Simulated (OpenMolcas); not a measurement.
**Single-point calculation of C2H3Cl3 (charge +1) (part 1 of 2)**

C2H3Cl3 (1,1,2-trichloroethane), charge +1, multiplicity 2, computed with CASPT2/ANO-L-VDZ (OpenMolcas 26.06).

The geometry is that of the parent species in another charge or spin state. The geometry comes from this level: GFN2-xTB.

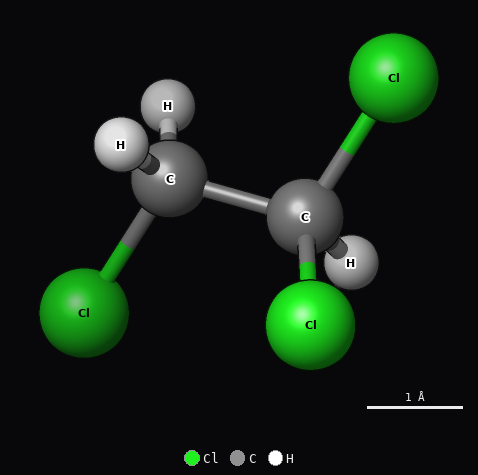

**Figure 1.** The structure (ball-and-stick view, seen at a tilt). Bond lengths as drawn: C–C 1.51 Å, C–Cl 1.78 Å and C–H 1.09 Å.

The input:
```
* C2H3Cl3 CASPT2

&GATEWAY
  Coord
  8
  angstrom
  Cl      -1.647350      -1.057680       0.886610
  C       -0.763990       0.209490       0.002410
  C        0.690240      -0.188900      -0.135820
  Cl       1.493080      -0.217700       1.448850
  Cl       1.508910       0.984340      -1.196910
  H       -1.223380       0.307770      -0.981890
  H       -0.864280       1.140590       0.560600
  H        0.806760      -1.177910      -0.583850
  Basis=ANO-L-VDZ
  Group=NoSym
  RICD

&SEWARD

&RASSCF
  FileOrb=$CurrDir/step2.RasOrb
  Spin=2
  Nactel=3 0 0
  Inactive=31
  Ras2=4
  OrbListing=Nothing
  OrbAppear=Compact

&CASPT2
  Imaginary=0.2
```

Command:
```bash
export MOLCAS_MEM=1860
pymolcas step4.inp > step4.log
```

Log:
```
--- Start Module: gateway ---

                                              &GATEWAY

                       available to each process: 1.9 GB of memory, 1 thread

++    Symmetry information:
      ---------------------

                    Character Table for C1

                             E
                    a        1  x, y, xy, Rz, z, xz, Ry, yz, Rx, I
--

++    Basis set information:
      ----------------------

      Basis set label: CL.ANO-L...4S3P.

      Electronic valence basis set:
      ------------------
      Associated Effective Charge  17.000000 au
      Associated Actual Charge     17.000000 au
      Nuclear Model: Point charge

      Shell  nPrim  nBasis  Cartesian Spherical Contaminant
         s      17       4        X
         p      12       3        X

      Basis set label: C.ANO-L...3S2P.

      Electronic valence basis set:
      ------------------
      Associated Effective Charge   6.000000 au
      Associated Actual Charge      6.000000 au
      Nuclear Model: Point charge

      Shell  nPrim  nBasis  Cartesian Spherical Contaminant
         s      14       3        X
         p       9       2        X

      Basis set label: CL.ANO-L...4S3P.

      Electronic valence basis set:
      ------------------
      Associated Effective Charge  17.000000 au
      Associated Actual Charge     17.000000 au
      Nuclear Model: Point charge

      Shell  nPrim  nBasis  Cartesian Spherical Contaminant
         s      17       4        X
         p      12       3        X

      Basis set label: H.ANO-L...2S.

      Electronic valence basis set:
      ------------------
      Associated Effective Charge   1.000000 au
      Associated Actual Charge      1.000000 au
      Nuclear Model: Point charge

      Shell  nPrim  nBasis  Cartesian Spherical Contaminant
         s       8       2        X
--

++    Molecular structure info:
      -------------------------

                    ************************************************
                    **** Cartesian Coordinates / bohr, angstrom ****
                    ************************************************

     Center  Label                x              y              z                     x              y              z
        1      CL1             -3.113040      -1.998726       1.675450             -1.647350      -1.057680       0.886610
        2      C2              -1.443732       0.395879       0.004554             -0.763990       0.209490       0.002410
        3      C3               1.304365      -0.356969      -0.256663              0.690240      -0.188900      -0.135820
        4      CL4              2.821512      -0.411393       2.737930              1.493080      -0.217700       1.448850
        5      CL5              2.851427       1.860133      -2.261832              1.508910       0.984340      -1.196910
        6      H6              -2.311853       0.581601      -1.855503             -1.223380       0.307770      -0.981890
        7      H7              -1.633252       2.155403       1.059380             -0.864280       1.140590       0.560600
        8      H8               1.524555      -2.225927      -1.103317              0.806760      -1.177910      -0.583850

                    ***************************************
                    *    InterNuclear Distances / bohr    *
                    ***************************************

               1 CL1           2 C2            3 C3            4 CL4           5 CL5           6 H6
    1 CL1      0.000000
    2 C2       3.363423        0.000000
    3 C3       5.093318        2.861302        0.000000
    4 CL4      6.234373        5.129848        3.357422        0.000000
    5 CL5      8.122059        5.072370        3.365954        5.491661        0.000000
    6 H6       4.446079        2.061053        4.063771        6.959677        5.334717        0.000000
    7 H7       4.452650        2.060219        4.083329        5.408410        5.588379        3.381405
    8 H8       5.411142        4.112417        2.063568        4.441824        4.449566        4.813110

               7 H7            8 H8
    7 H7       0.000000
    8 H8       5.817651        0.000000

                    *******************************************
                    *    InterNuclear Distances / angstrom    *
                    *******************************************

               1 CL1           2 C2            3 C3            4 CL4           5 CL5           6 H6
    1 CL1      0.000000
    2 C2       1.779847        0.000000
    3 C3       2.695268        1.514136        0.000000
    4 CL4      3.299088        2.714598        1.776671        0.000000
    5 CL5      4.298009        2.684182        1.781186        2.906062        0.000000
    6 H6       2.352764        1.090662        2.150455        3.682902        2.823011        0.000000
    7 H7       2.356241        1.090221        2.160805        2.862007        2.957243        1.789362
    8 H8       2.863453        2.176197        1.091993        2.350512        2.354609        2.546988

               7 H7            8 H8
    7 H7       0.000000
    8 H8       3.078568        0.000000

                    **************************************
                    *    Valence Bond Angles / degree    *
                    **************************************
                          Atom centers                 Phi
                      3 C3       2 C2       6 H6       110.23
                      3 C3       2 C2       7 H7       111.09
                      6 H6       2 C2       7 H7       110.26
                      2 C2       3 C3       8 H8       112.22

           ***************************************************************
           *              Valence Dihedral Angles / degree               *
           ***************************************************************
                    Atom centers                       Phi1     Phi2     Theta
           6 H6       2 C2       3 C3       8 H8        110.23   112.22   -64.46
           7 H7       2 C2       3 C3       8 H8        111.09   112.22   173.01
--

            Nuclear Potential Energy            342.23082877 au

--- Stop Module: gateway /rc=_RC_ALL_IS_WELL_ ---

--- Start Module: seward ---

                                              &SEWARD

                       available to each process: 1.9 GB of memory, 1 thread

               SEWARD will generate:
                  Multipole Moment integrals up to order  2
                  Kinetic Energy integrals
                  Nuclear Attraction integrals (point charge)
                  One-Electron Hamiltonian integrals
                  Velocity integrals
                  Orbital angular momentum around (  0.6473  -0.1383   0.5328 )
                  Velocity quadrupole around (  0.6473  -0.1383   0.5328 )
                  RI decomposed two-electron repulsion integrals stored Cholesky style
                   - acCD auxiliary basis
                   - CD Threshold:   1.00E-04

                   Integrals are discarded if absolute value <: 1.00E-14
                   Integral cutoff threshold is set to       <: 1.00E-16

            Nuclear Potential Energy            342.23082877 au

      Basis set specifications :
      Symmetry species         a
      Basis functions           63

--- Stop Module: seward /rc=_RC_ALL_IS_WELL_ ---

--- Start Module: rasscf ---

                                              &RASSCF

                       available to each process: 1.9 GB of memory, 1 thread

      Header of the ONEINT file:
      --------------------------

      OrdInt status: non-squared

      Cartesian coordinates in angstrom:
      -----------------------------------------------------
      No.  Label        X            Y            Z
      -----------------------------------------------------
       1   CL1       -1.64735000  -1.05768000   0.88661000
       2   C2        -0.76399000   0.20949000   0.00241000
       3   C3         0.69024000  -0.18890000  -0.13582000
       4   CL4        1.49308000  -0.21770000   1.44885000
       5   CL5        1.50891000   0.98434000  -1.19691000
       6   H6        -1.22338000   0.30777000  -0.98189000
       7   H7        -0.86428000   1.14059000   0.56060000
       8   H8         0.80676000  -1.17791000  -0.58385000
      -----------------------------------------------------
      Nuclear repulsion energy =  342.23082877

++    Wave function specifications:
      -----------------------------

      Number of closed shell electrons          62
      Number of electrons in active shells       3
      Max number of holes in RAS1 space          0
      Max nr of electrons in RAS3 space          0
      Number of inactive orbitals               31
      Number of active orbitals                  4
      Number of secondary orbitals              28
      Spin quantum number                      0.5
      State symmetry                             1
--

++    Orbital specifications:
      -----------------------

      Symmetry species                           1
                                                 a
      Frozen orbitals                            0
      Inactive orbitals                         31
      Active orbitals                            4
      RAS1 orbitals                              0
      RAS2 orbitals                              4
      RAS3 orbitals                              0
      Secondary orbitals                        28
      Deleted orbitals                           0
      Number of basis functions                 63
--

++    CI expansion specifications:
      ----------------------------

      Number of CSFs                            20
      Number of determinants                    24
      Number of root(s) required                 1
      Root chosen for geometry opt.              1
      CI root used                               1

      highest root included in the CI            1
      max. size of the explicit Hamiltonian     20
--

++    Optimization specifications:
      ----------------------------

      RASSCF algorithm: LK RI/DF
      Maximum number of macro iterations       200
      Maximum number of SX iterations          100
      Threshold for RASSCF energy            1.000E-08
      Threshold for max MO rotation          1.000E-01
      Threshold for max BLB element          1.000E-04
      Level shift parameter                  5.000E-01
      Make Quasi-Newton update
--

      The MO-coefficients are taken from the file:
      step2.RasOrb
      Title: RASSCF average (pseudo-natural) orbitals

      Total molecular charge    1.00

      ************************************************************************************************************************
      *                                            Wave function control section                                             *
      ************************************************************************************************************************

                                         RASSCF iterations: Energy and convergence statistics
                                         ----------------------------------------------------
```

Timing: the OpenMolcas run behind this (8 atoms in its input) took 8.1 s on one thread of Arm Neoverse V1. The host was shared with other jobs, which can slow a run.
